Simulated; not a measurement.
## Geometry relaxation of In (part 1 of 2)

- system: In (P6₃/mmc, 2 atoms in the cell)
- method: DFT, PBEsol, PAW with the program's default frozen-core files, scalar-relativistic, no spin polarisation

The structure was built on a prototype by a generator; it need not be a known phase. It belongs to a series of runs on one base structure; here: bulk cell relaxed. Figures and captions count atoms from 1; the log counts them from 0 in places.

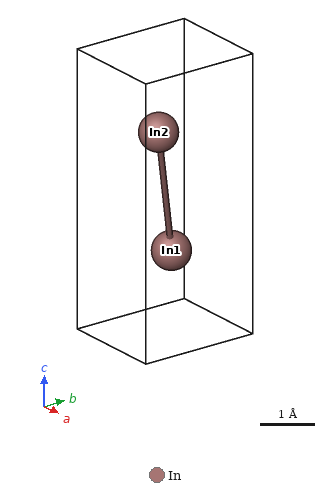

Fig. 1: The input geometry (ball-and-stick view of the cell of the calculation, seen slightly off an axis; atoms are numbered from 1 in the order of the input). An atom can appear more than once, as a periodic image. Near neighbours in the periodic cell (some may lie outside the picture): In has 12 In at 3.30 to 3.32 Å.

**The input**
```yaml
crystal:
  lattice:
    - [3.3161483879, 0.0, 0.0]
    - [-1.6580741939, 2.8718687466, 0.0]
    - [0.0, 0.0, 5.3721603883]
  atoms:
    - { symbol: In, position: [0.3333333333, 0.6666666667, 0.25] }
    - { symbol: In, position: [0.6666666667, 0.3333333333, 0.75] }
kpoints:
  mp_grid: { grid: [15, 15, 8] }
scf:
  occupations: { method: fermi_dirac, width: 0.1 }
hamiltonian:
  xc: pbesol
  pseudopotentials: { kind: paw }
output:
  forces: true
  stress: true
  write_density: true
  write_potential: true
  elf: true
  volumetric_format: npy
relax:
  f_tol: 0.005
  max_steps: 40
  cell: {}
```

Machine: 1 thread of Intel Xeon (Sapphire Rapids), 32 GiB of memory available, shared host.

Command:
```bash
dft run input.yaml --threads 1 --pin off --max-ram 3584MiB --backend cpu --events-out ev --progress --plain --runs-dir out
```

**The program's output**
```
Engine: dft, x86_64-unknown-linux-gnu
Pseudopotentials: kind: paw
Pseudopotential: In, paw, valence charge 13, recommended cutoff 420 eV (normal), In.paw
Functional definition: PBEsol
  exchange = pbesol_x
  correlation = pbesol_c
Crystal: 2 atoms, lattice volume = 51.162 Å³
Basis set: ecut = 420 eV, 1001 PW (Γ), exchange–correlation on 48×48×72 points (8 copies of the dense FFT grid, shifted against one another)
Bands: 17, of which v1, the nominal top of the filled ones, is band 13 counted from 1 (12 counted from 0)
Symmetry: 24 space group operations
Space group: P63/mmc (ITA 194), of the structure as read, at distance tolerance 3.7e-5 Å
k-points: 135 of 1800
Non-local potential: In, projectors of the file, l = 0: 2, l = 1: 2, l = 2: 2, l = 3: 2
PAW form: soft (Blöchl's): semilocal exchange-correlation on the pseudo side does not see the compensation charge
PAW frozen core: In, regenerated for the run's functional, and the local potential with it (the file was generated under x = pbe(κ = 0.804, μ = 0.2195149727645171), c = pbe(β = 0.06672455060314922))
PAW one-centre angular grid: In, 590 points (default); XC on 64 Gauss nodes
Initial density: superposition of atomic densities (neutral atoms: chi_scale 0, normalization atom), corrected by the library's trained network
Initial wavefunctions: pseudopotential atomic-orbital guess
Functional: x = pbesol(κ = 0.804, μ = 0.12345679012345678), c = pbesol(β = 0.046)
SCF iter   1: F=—  HF=-11050.818368 eV  |F-HF|=—  |Δ(HF+E_count)|=         —  Δρ=3.23e-3  dr2=4.81e-3  ethr=1.77e-3  ⟨swp⟩=5.7  Hψ=11303  notcnv=0
preconditioner: auto → Kerker (q_TF=auto, 2.437 Å⁻¹)  [metal: Δε(μ)=0.064 eV  Ē_g=15.909 eV  σ=0.100 eV  W_gap=0.16  n_scr=10 (ndim 8)  ℏωp=26.5 eV  f_vac=0.000  D(μ)=0.85/eV (n_scr^D=2)]
SCF iter   2: F=—  HF=-11050.814412 eV  |F-HF|=—  |Δ(HF+E_count)|=   3.96e-3  Δρ=1.42e-3  dr2=1.12e-3  ethr=1.85e-5  ⟨swp⟩=2.1  Hψ=4995  notcnv=0
SCF iter   3: F=—  HF=-11050.813957 eV  |F-HF|=—  |Δ(HF+E_count)|=   4.55e-4  Δρ=4.02e-4  dr2=5.58e-5  ethr=4.31e-6  ⟨swp⟩=2.0  Hψ=3938  notcnv=0  defer=1
SCF iter   4: F=—  HF=-11050.813951 eV  |F-HF|=—  |Δ(HF+E_count)|=   5.60e-6  Δρ=2.80e-4  dr2=3.16e-5  ethr=2.15e-7  ⟨swp⟩=2.0  Hψ=4023  notcnv=0  defer=1
SCF iter   5: F=—  HF=-11050.813935 eV  |F-HF|=—  |Δ(HF+E_count)|=   1.61e-5  Δρ=2.05e-5  dr2=2.63e-7  ethr=1.21e-7  ⟨swp⟩=2.2  Hψ=3919  notcnv=0  defer=1
SCF iter   6: F=-11050.813935 eV  HF=-11050.813935 eV  |F-HF|=1.57e-9  |Δ(HF+E_count)|=   6.93e-8  Δρ=4.02e-6  dr2=7.24e-9  ethr=3.85e-10  ⟨swp⟩=8.0  Hψ=14227  notcnv=0
SCF 1 converged in 6 iterations: F = -11050.813935 eV  dr2 = 7.24e-9
  greatest PAW one-centre occupation: 0.981 electrons in one spin orbital (limit 2), on the In atom at site 1 (counted from 0), in its partial waves of l = 2
relax step   1: F+E_penalty+E_count = -11050.81393509 eV  Δ(F+E_penalty+E_count) = +0.000e0 eV  max|allowed force component| = 8.558e-17 eV/Å  Δτ_max = 0.0000 Å  P = +0.290 GPa  Ω = 51.162 Å³  (6 SCF iters, dr2 threshold 1.00e-7 eV, accepted)
Crystal: 2 atoms, lattice volume = 51.509 Å³
Basis set: ecut = 420 eV, 1003 PW (Γ), exchange–correlation on 48×48×72 points (8 copies of the dense FFT grid, shifted against one another)
Initial density: handed on by an earlier stage of this run
Initial wavefunctions: those handed on with the density
iter 1 solved again at ethr=1.13e-7 eV; its pass at ethr=3.10e-3 eV (dr2=2.95e-5 eV) is discarded
SCF iter   1: F=—  HF=-11050.814507 eV  |F-HF|=—  |Δ(HF+E_count)|=         —  Δρ=1.91e-4  dr2=2.66e-5  ethr=1.13e-7  ⟨swp⟩=3.0  Hψ=15194  notcnv=0
preconditioner: auto → Kerker (q_TF=auto, 2.434 Å⁻¹)  [metal: Δε(μ)=0.062 eV  Ē_g=15.957 eV  σ=0.100 eV  W_gap=0.15  n_scr=10 (ndim 8)  ℏωp=26.4 eV  f_vac=0.000  D(μ)=0.86/eV (n_scr^D=2)]
SCF iter   2: F=—  HF=-11050.814498 eV  |F-HF|=—  |Δ(HF+E_count)|=   8.63e-6  Δρ=1.24e-4  dr2=1.06e-5  ethr=1.02e-7  ⟨swp⟩=1.9  Hψ=3669  notcnv=0
SCF iter   3: F=—  HF=-11050.814495 eV  |F-HF|=—  |Δ(HF+E_count)|=   2.96e-6  Δρ=2.84e-5  dr2=6.25e-7  ethr=4.07e-8  ⟨swp⟩=2.2  Hψ=4054  notcnv=0
SCF iter   4: F=-11050.814495 eV  HF=-11050.814495 eV  |F-HF|=2.72e-9  |Δ(HF+E_count)|=   1.65e-7  Δρ=5.25e-6  dr2=9.66e-9  ethr=7.69e-10  ⟨swp⟩=8.1  Hψ=14193  notcnv=0
SCF 2 converged in 4 iterations: F = -11050.814495 eV  dr2 = 9.66e-9
  Residual-converged pass: ⟨swp⟩=1.0  Hψ=2842  notcnv=0  max |occ|·‖R‖ = 7.1e-9 eV (tolerance 1.0e-8 eV)  dr2=9.66e-9  dr2_onsite=9.11e-10  max |Δocc| = 5.8e-10
relax step   2: F+E_penalty+E_count = -11050.81449493 eV  Δ(F+E_penalty+E_count) = -5.598e-4 eV  max|allowed force component| = 1.018e-16 eV/Å  Δτ_max = 0.0000 Å  P = -0.016 GPa  Ω = 51.509 Å³  energy of the carried Pulay correction = -8.384e-5 eV  (4 SCF iters, dr2 threshold 2.00e-7 eV, accepted)
Crystal: 2 atoms, lattice volume = 51.574 Å³
iter 1 solved again at ethr=9.50e-8 eV; its pass at ethr=3.10e-3 eV (dr2=2.47e-5 eV) is discarded
SCF iter   1: F=—  HF=-11050.814770 eV  |F-HF|=—  |Δ(HF+E_count)|=         —  Δρ=1.53e-4  dr2=1.82e-5  ethr=9.50e-8  ⟨swp⟩=3.1  Hψ=14939  notcnv=0
preconditioner: auto → Kerker (q_TF=auto, 2.434 Å⁻¹)  [metal: Δε(μ)=0.063 eV  Ē_g=15.951 eV  σ=0.100 eV  W_gap=0.15  n_scr=10 (ndim 8)  ℏωp=26.4 eV  f_vac=0.000  D(μ)=0.86/eV (n_scr^D=2)]
SCF iter   2: F=—  HF=-11050.814765 eV  |F-HF|=—  |Δ(HF+E_count)|=   5.46e-6  Δρ=1.06e-4  dr2=9.04e-6  ethr=7.02e-8  ⟨swp⟩=1.0  Hψ=2295  notcnv=0
SCF iter   3: F=—  HF=-11050.814763 eV  |F-HF|=—  |Δ(HF+E_count)|=   2.31e-6  Δρ=1.72e-5  dr2=2.42e-7  ethr=3.48e-8  ⟨swp⟩=1.5  Hψ=2449  notcnv=0
SCF iter   4: F=-11050.814763 eV  HF=-11050.814763 eV  |F-HF|=1.66e-9  |Δ(HF+E_count)|=   6.69e-8  Δρ=3.42e-6  dr2=2.41e-9  ethr=3.34e-10  ⟨swp⟩=7.8  Hψ=12671  notcnv=0
SCF 3 converged in 4 iterations: F = -11050.814763 eV  dr2 = 2.41e-9
relax step   3: F+E_penalty+E_count = -11050.81476260 eV  Δ(F+E_penalty+E_count) = -2.677e-4 eV  max|allowed force component| = 6.014e-17 eV/Å  Δτ_max = 0.0000 Å  P = -0.080 GPa  Ω = 51.574 Å³  energy of the carried Pulay correction = -9.987e-5 eV  (4 SCF iters, dr2 threshold 8.68e-8 eV, accepted)
Crystal: 2 atoms, lattice volume = 51.504 Å³
iter 1 solved again at ethr=1.16e-7 eV; its pass at ethr=3.10e-3 eV (dr2=3.00e-5 eV) is discarded
SCF iter   1: F=—  HF=-11050.814946 eV  |F-HF|=—  |Δ(HF+E_count)|=         —  Δρ=1.99e-4  dr2=3.04e-5  ethr=1.16e-7  ⟨swp⟩=3.0  Hψ=15065  notcnv=0
preconditioner: auto → Kerker (q_TF=auto, 2.435 Å⁻¹)  [metal: Δε(μ)=0.054 eV  Ē_g=15.960 eV  σ=0.100 eV  W_gap=0.13  n_scr=10 (ndim 8)  ℏωp=26.4 eV  f_vac=0.000  D(μ)=0.88/eV (n_scr^D=2)]
SCF iter   2: F=—  HF=-11050.814938 eV  |F-HF|=—  |Δ(HF+E_count)|=   7.65e-6  Δρ=1.39e-4  dr2=1.51e-5  ethr=1.16e-7  ⟨swp⟩=1.0  Hψ=2295  notcnv=0
SCF iter   3: F=—  HF=-11050.814934 eV  |F-HF|=—  |Δ(HF+E_count)|=   3.80e-6  Δρ=2.13e-5  dr2=3.64e-7  ethr=5.80e-8  ⟨swp⟩=1.5  Hψ=2459  notcnv=0
SCF iter   4: F=-11050.814934 eV  HF=-11050.814934 eV  |F-HF|=2.41e-9  |Δ(HF+E_count)|=   8.33e-8  Δρ=4.61e-6  dr2=4.58e-9  ethr=1.84e-10  ⟨swp⟩=7.9  Hψ=12984  notcnv=0
SCF 4 converged in 4 iterations: F = -11050.814934 eV  dr2 = 4.58e-9
relax step   4: F+E_penalty+E_count = -11050.81493432 eV  Δ(F+E_penalty+E_count) = -1.717e-4 eV  max|allowed force component| = 2.776e-17 eV/Å  Δτ_max = 0.0000 Å  P = -0.031 GPa  Ω = 51.504 Å³  energy of the carried Pulay correction = -8.350e-5 eV  (4 SCF iters, dr2 threshold 4.79e-8 eV, accepted)
Basis set: ecut = 420 eV, 1003 PW (Γ), exchange–correlation on 48×48×80 points (8 copies of the dense FFT grid, shifted against one another)
Initial wavefunctions: pseudopotential atomic-orbital guess (no wavefunctions were taken with the density)
iter 1 solved again at ethr=1.14e-7 eV; its pass at ethr=3.10e-3 eV (dr2=2.95e-5 eV) is discarded
SCF iter   1: F=—  HF=-11050.815020 eV  |F-HF|=—  |Δ(HF+E_count)|=         —  Δρ=2.57e-5  dr2=6.12e-8  ethr=1.14e-7  ⟨swp⟩=2.8  Hψ=16620  notcnv=0
preconditioner: auto → Kerker (q_TF=auto, 2.435 Å⁻¹)  [metal: Δε(μ)=0.054 eV  Ē_g=15.961 eV  σ=0.100 eV  W_gap=0.13  n_scr=10 (ndim 8)  ℏωp=26.4 eV  f_vac=0.000  D(μ)=0.88/eV (n_scr^D=2)]
SCF iter   2: F=—  HF=-11050.815021 eV  |F-HF|=—  |Δ(HF+E_count)|=   1.45e-6  Δρ=1.29e-5  dr2=1.57e-8  ethr=2.35e-10  ⟨swp⟩=2.1  Hψ=4007  notcnv=0
SCF iter   3: F=—  HF=-11050.815021 eV  |F-HF|=—  |Δ(HF+E_count)|=   1.72e-8  Δρ=2.98e-6  dr2=1.10e-9  ethr=6.05e-11  ⟨swp⟩=2.6  Hψ=3998  notcnv=0
SCF iter   4: F=—  HF=-11050.815021 eV  |F-HF|=—  |Δ(HF+E_count)|=  6.69e-10  Δρ=3.23e-7  dr2=4.34e-11  ethr=4.23e-12  ⟨swp⟩=2.8  Hψ=3920  notcnv=0
SCF iter   5: F=-11050.815021 eV  HF=-11050.815021 eV  |F-HF|=5.46e-12  |Δ(HF+E_count)|=    0.00e0  Δρ=5.01e-8  dr2=1.51e-12  ethr=1.00e-12  ⟨swp⟩=5.9  Hψ=11093  notcnv=0
SCF 5 converged in 5 iterations: F = -11050.815021 eV  dr2 = 1.51e-12
relax step   5: F+E_penalty+E_count = -11050.81502122 eV  Δ(F+E_penalty+E_count) = -8.690e-5 eV  max|allowed force component| = 6.476e-17 eV/Å  Δτ_max = 0.0000 Å  P = -0.031 GPa  Ω = 51.504 Å³  stress off target by 4.66e-2 GPa  SCF on the basis re-selected at this cell (its energy is not comparable with the rows above)  (5 SCF iters)
```

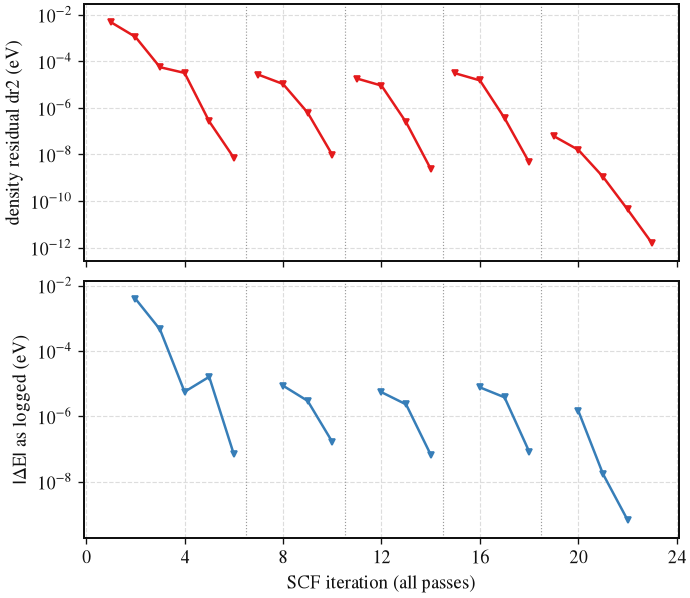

Fig. 2: Convergence of the self-consistent field: density residual dr2 and size of the energy change against the SCF iteration. The dotted lines part the SCF passes of the relaxation: geometry steps, rejected trials and re-solves on a re-selected basis. The 5 passes take 4 to 6 iterations each, 23 in all.

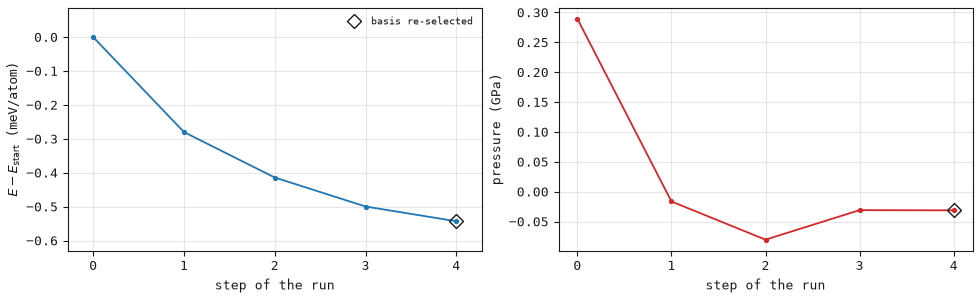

Fig. 3: Progress of the relaxation, step by step (the first geometry is step 0 here and step 1 in the log).

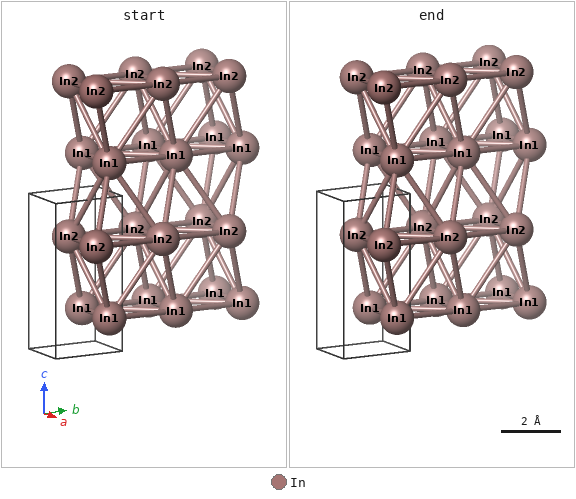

Fig. 4: Before (left) and after (right) the relaxation, at one scale (ball-and-stick view of the cell of the calculation, repeated 2 × 3 × 2, seen slightly off an axis). After 3 geometry steps the energy has fallen by 0.5 meV per atom. All forces vanish by symmetry, so only the cell relaxes. Pressure: 0.29 GPa at the start and −0.03 GPa at the end. The atoms keep their places relative to the cell (all moves are under 0.005 Å). The drawn cell changes as follows: a = b 3.316 → 3.303 Å (−0.4 %), c 5.372 → 5.450 Å (+1.4 %); the volume changes by +0.7 %. Among the contacts that change: In1–In2 3.299 → 3.326 Å, In1–In1 3.316 → 3.303 Å. The space group stays P6_3/mmc (No. 194). A last SCF at the same geometry on a re-selected plane-wave basis shifts the energy by next to nothing (0.0 meV per atom). (Atoms are counted from 1 in the order of the input.)

The run behind this (2 atoms in its input) needed 16 s on one thread of Intel Xeon Platinum 8488C (Sapphire Rapids). The machine was shared with other jobs. The program was a development build.
